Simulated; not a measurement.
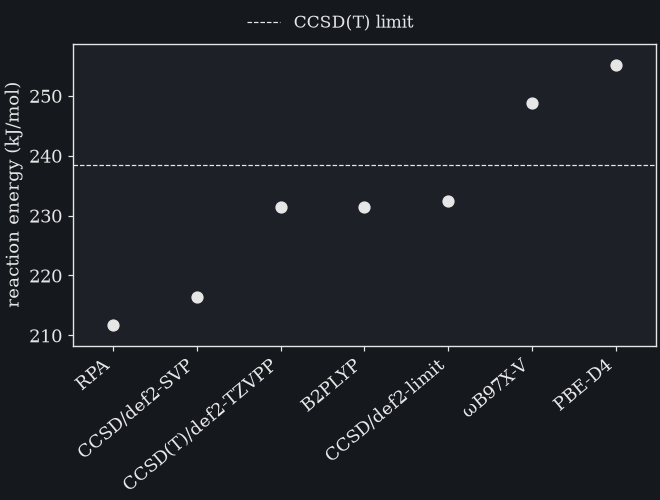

Electronic reaction energy of CH₈OSi₃ ([SiH3][SiH]1OC[SiH2]1) → CH₆OSi₂ (C1O[SiH2][SiH2]1) + SiH₂ ([SiH2]) [singlet] (SMILES in brackets) at several levels (functionals in def2-TZVPP unless a basis is named), isolated molecules at PBE0-D4 triple-zeta geometries, minima by their frequencies, no zero-point or thermal terms. The line is frozen-core CCSD(T) at the basis limit (MP2 extrapolated from triple and quadruple zeta, plus CCSD(T) less MP2 in a smaller set). RPA and B2PLYP hold a correlation term that converges slowly with the basis, so part of the distance to the limit is basis error. No dispersion term is added to B2PLYP. The distance of CCSD/def2-SVP and CCSD(T)/def2-TZVPP to the limit includes basis error. The limit lies 7.1 kJ/mol from CCSD(T)/def2-TZVPP, so the line itself is uncertain by a part of that.

### Which level comes closest to the line (CCSD(T) limit), and which misses most?

Closest CCSD/def2-limit (232.4 kJ/mol), against 238.4 kJ/mol; farthest RPA (211.7 kJ/mol).

### What range do the values span, the line included?

From 211.7 kJ/mol (RPA) to 255.2 kJ/mol (PBE-D4).
